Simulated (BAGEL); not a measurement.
# HF/6-31G(d) (density fitting with qzvpp-jkfit, spherical functions) run of BNH2Cl2 (SMILES NB(Cl)Cl)

What is the vertical singlet–triplet gap of BNH2Cl2 at HF/6-31G* (density fitting with qzvpp-jkfit, spherical functions)? 

Program for the calculation: BAGEL 1.2.2.

**1. The structure to begin with**

BNH2Cl2 has 6 atoms, charge 0, and is taken as a singlet. As SMILES, `NB(Cl)Cl`. The coordinates come from a PBE0-D4/def2-TZVP relaxation.

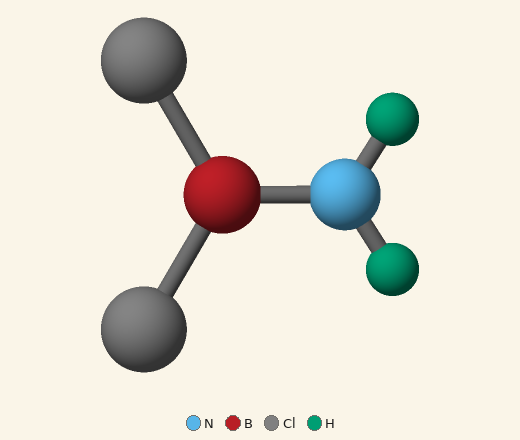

The structure, seen from a chosen angle (nitrogen blue, boron red, chlorine grey, hydrogen teal).

**2. A single-point energy at HF/6-31G(d) (density fitting with qzvpp-jkfit, spherical functions)**

Contents of job.json:

```json
{ "bagel": [

{
  "title": "molecule",
  "basis": "6-31gs.json",
  "df_basis": "qzvpp-jkfit",
  "angstrom": "true",
  "geometry": [
    { "atom": "N", "xyz": [       0.479500,       0.537500,       0.353200 ] },
    { "atom": "B", "xyz": [      -0.329000,      -0.400500,      -0.264400 ] },
    { "atom": "Cl", "xyz": [      -2.038200,      -0.065500,      -0.525000 ] },
    { "atom": "Cl", "xyz": [       0.342900,      -1.939100,      -0.796300 ] },
    { "atom": "H", "xyz": [       1.458300,       0.378700,       0.517300 ] },
    { "atom": "H", "xyz": [       0.128700,       1.425000,       0.668800 ] }
  ]
},

{ "title": "hf" },

{ "title": "print", "file": "orbitals.molden", "orbitals": "true" }

]}
```

The basis set 6-31G* is read from a file made from the Basis Set Exchange's data (not shown).

The run is started by

```console
$ BAGEL_NUM_THREADS=1 BAGEL job.json > job.out
```

Log:

```text
* using 1 threads per process

  ===============================================================
  ===============================================================

  *** Geometry ***

  { "atom" : "N", "xyz" : [      0.906124,      1.015728,      0.667451 ] },
  { "atom" : "B", "xyz" : [     -0.621720,     -0.756835,     -0.499644 ] },
  { "atom" : "Cl", "xyz" : [     -3.851640,     -0.123777,     -0.992106 ] },
  { "atom" : "Cl", "xyz" : [      0.647987,     -3.664368,     -1.504789 ] },
  { "atom" : "H", "xyz" : [      2.755788,      0.715639,      0.977555 ] },
  { "atom" : "H", "xyz" : [      0.243208,      2.692860,      1.263849 ] },

  Number of auxiliary basis functions:      444

  Since a DF basis is specified, we compute 2- and 3-index integrals:
    o Being stored without compression. Storage requirement is 0.016 GB

  Number of basis functions:       68
  Number of electrons      :       48

    * METHOD: MOLECULE                             0.18

  *** RHF ***

  === Nuclear Repulsion ===
   182.1343567586

      * DIIS with orbital gradients will be used.

  === RHF iteration (6-31gs.json) ===
      0       -999.26431557          0.01826046           0.06
      1       -999.36625528          0.00965529           0.06
      2       -999.39486086          0.00143492           0.05
      3       -999.39590299          0.00022482           0.05
      4       -999.39594078          0.00006710           0.05
      5       -999.39594443          0.00002584           0.05
      6       -999.39594491          0.00000980           0.06
      7       -999.39594498          0.00000229           0.06
      8       -999.39594499          0.00000065           0.05
      9       -999.39594499          0.00000034           0.05
     10       -999.39594499          0.00000007           0.05
     11       -999.39594499          0.00000003           0.05
     12       -999.39594499          0.00000001           0.05
    * SCF iteration converged.

    * Permanent dipole moment:
           (   -0.727545,    -0.844320,    -0.555846) a.u.

    * METHOD: HF                                   0.83

    * METHOD: PRINT                                0.01

  ===============================================================
```

Wall time 1.2 s (1 thread of Arm Neoverse V2, shared host); peak memory 0.093 GiB.

**3. The triplet**

Contents of input.json:

```json
{ "bagel": [

{
  "title": "molecule",
  "basis": "6-31gs.json",
  "df_basis": "qzvpp-jkfit",
  "angstrom": true,
  "geometry": [
    { "atom": "N", "xyz": [       0.479500,       0.537500,       0.353200 ] },
    { "atom": "B", "xyz": [      -0.329000,      -0.400500,      -0.264400 ] },
    { "atom": "Cl", "xyz": [      -2.038200,      -0.065500,      -0.525000 ] },
    { "atom": "Cl", "xyz": [       0.342900,      -1.939100,      -0.796300 ] },
    { "atom": "H", "xyz": [       1.458300,       0.378700,       0.517300 ] },
    { "atom": "H", "xyz": [       0.128700,       1.425000,       0.668800 ] }
  ]
},

{
  "title": "uhf",
  "nopen": 2
},

{
  "title": "print",
  "file": "orbitals.molden",
  "orbitals": true
}

]}
```

The basis set 6-31G* is read from a file made from the Basis Set Exchange's data (not shown).

The run is started by

```console
$ BAGEL_NUM_THREADS=1 BAGEL input.json > input.out
```

Log:

```text
* using 1 threads per process

  ===============================================================
  ===============================================================

  *** Geometry ***

  { "atom" : "N", "xyz" : [      0.906124,      1.015728,      0.667451 ] },
  { "atom" : "B", "xyz" : [     -0.621720,     -0.756835,     -0.499644 ] },
  { "atom" : "Cl", "xyz" : [     -3.851640,     -0.123777,     -0.992106 ] },
  { "atom" : "Cl", "xyz" : [      0.647987,     -3.664368,     -1.504789 ] },
  { "atom" : "H", "xyz" : [      2.755788,      0.715639,      0.977555 ] },
  { "atom" : "H", "xyz" : [      0.243208,      2.692860,      1.263849 ] },

  Number of auxiliary basis functions:      444

  Since a DF basis is specified, we compute 2- and 3-index integrals:
    o Being stored without compression. Storage requirement is 0.016 GB

  Number of basis functions:       68
  Number of electrons      :       48

    * METHOD: MOLECULE                             0.17

  *** Open-shell HF ***

  === Nuclear Repulsion ===
   182.1343567586

      * DIIS with orbital gradients will be used.

  === UHF iteration (6-31gs.json) ===
      0       -998.92155265          0.04155975           0.11
      1       -999.04634804          0.02184305           0.11
      2       -999.07701988          0.01210535           0.11
      3       -999.08969517          0.00084633           0.11
      4       -999.09005558          0.00013566           0.10
      5       -999.09009829          0.00007965           0.11
      6       -999.09011463          0.00004617           0.12
      7       -999.09011900          0.00002503           0.11
      8       -999.09012079          0.00001139           0.11
      9       -999.09012135          0.00000449           0.11
     10       -999.09012145          0.00000269           0.11
     11       -999.09012146          0.00000282           0.11
     12       -999.09012146          0.00000284           0.11
     13       -999.09012145          0.00000249           0.11
     14       -999.09012144          0.00000217           0.11
     15       -999.09012144          0.00000134           0.11
     16       -999.09012143          0.00000066           0.11
     17       -999.09012143          0.00000046           0.10
     18       -999.09012143          0.00000014           0.11
     19       -999.09012143          0.00000006           0.11
     20       -999.09012143          0.00000005           0.11
     21       -999.09012143          0.00000005           0.11
     22       -999.09012143          0.00000004           0.10
     23       -999.09012143          0.00000004           0.10
     24       -999.09012143          0.00000004           0.10
     25       -999.09012143          0.00000003           0.10
     26       -999.09012143          0.00000002           0.10
     27       -999.09012143          0.00000002           0.10
     28       -999.09012143          0.00000001           0.10
    * SCF iteration converged.

    * S^2 (UHF) is 2.0323

    * Permanent dipole moment:
           (   -0.079482,    -0.092576,    -0.060766) a.u.

    * METHOD: UHF                                  3.23

    * METHOD: PRINT                                0.01

  ===============================================================
```

Run time: 3.6 s. Hardware: 1 thread of Arm Neoverse V2, shared host; peak memory 0.093 GiB.

**4. Outcome**

At HF/6-31G* (density fitting with qzvpp-jkfit, spherical functions):

| quantity | value |
| --- | --- |
| singlet: total energy | -999.39594 Eh |
| singlet: dipole moment | 3.17 D |
| singlet: HOMO energy | -11.92 eV |
| singlet: LUMO energy | 4.37 eV |
| singlet: HOMO–LUMO gap | 16.29 eV |
| triplet: total energy | -999.09012 Eh |
| triplet: dipole moment | 0.35 D |
| triplet: ⟨S²⟩ | 2.032 |
| vertical energy of the triplet above the singlet | 8.322 eV |

In words: At this shape the triplet lies 8.32 eV (803 kJ/mol) above the singlet.
